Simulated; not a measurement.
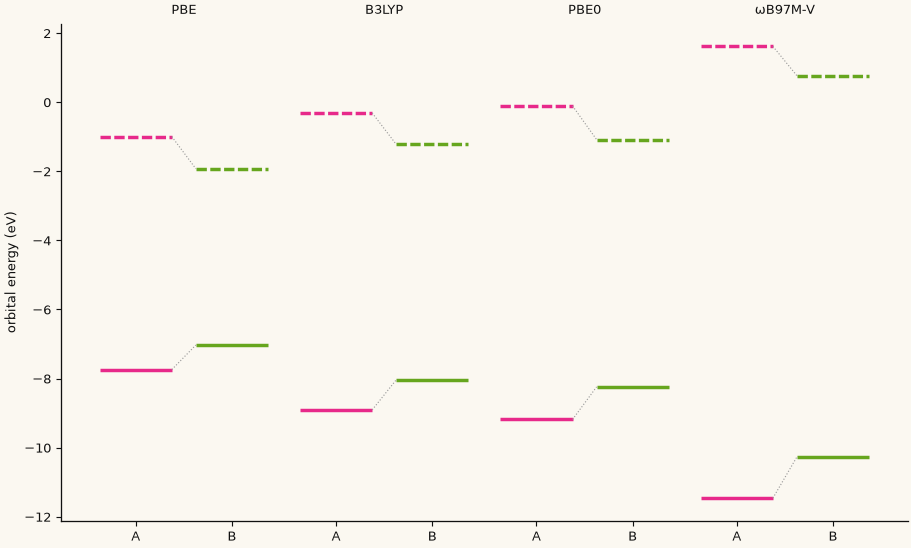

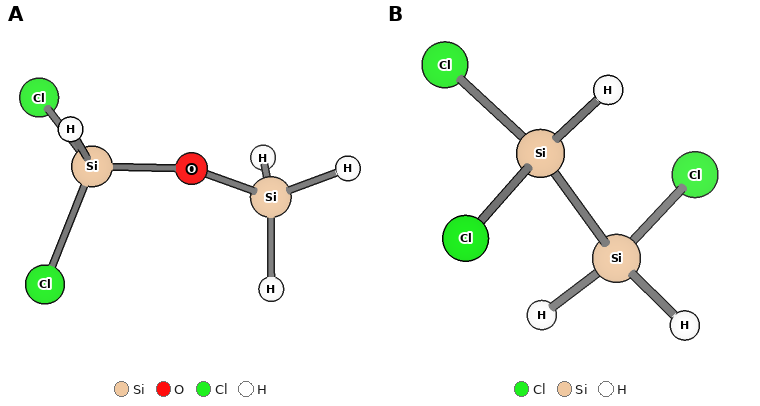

One change: A, Si₂H₄OCl₂ (SMILES [SiH3]O[SiH](Cl)Cl), becomes B, Si₂H₃Cl₃ (SMILES Cl[SiH2][SiH](Cl)Cl). SiH₃O (bound through O) on Si is replaced by SiH₂Cl (bound through Si). HOMO (solid) and LUMO (dashed) computed in def2-TZVPP at PBE0-D4/def2-TZVP geometries, both minima by their frequencies, gas phase. Empty levels above zero depend strongly on the basis.

What does the change do to HOMO and LUMO?

PBE: the HOMO rises by 0.71 eV, the LUMO falls by 0.93 eV, and the separation goes from 6.74 to 5.10 eV. B3LYP: the HOMO rises by 0.87 eV, the LUMO falls by 0.91 eV, and the separation goes from 8.60 to 6.82 eV. PBE0: the HOMO rises by 0.94 eV, the LUMO falls by 0.97 eV, and the separation goes from 9.08 to 7.16 eV. ωB97M-V: the HOMO rises by 1.19 eV, the LUMO falls by 0.85 eV, and the separation goes from 13.08 to 11.03 eV.

Do the functionals agree on the effect?

They agree on the direction for both levels; the HOMO shift lies between 0.71 and 1.19 eV and the LUMO shift between −0.97 and −0.85 eV, while the separations themselves differ by up to 6.3 eV between functionals.

Caveats: one conformer of each flexible molecule.
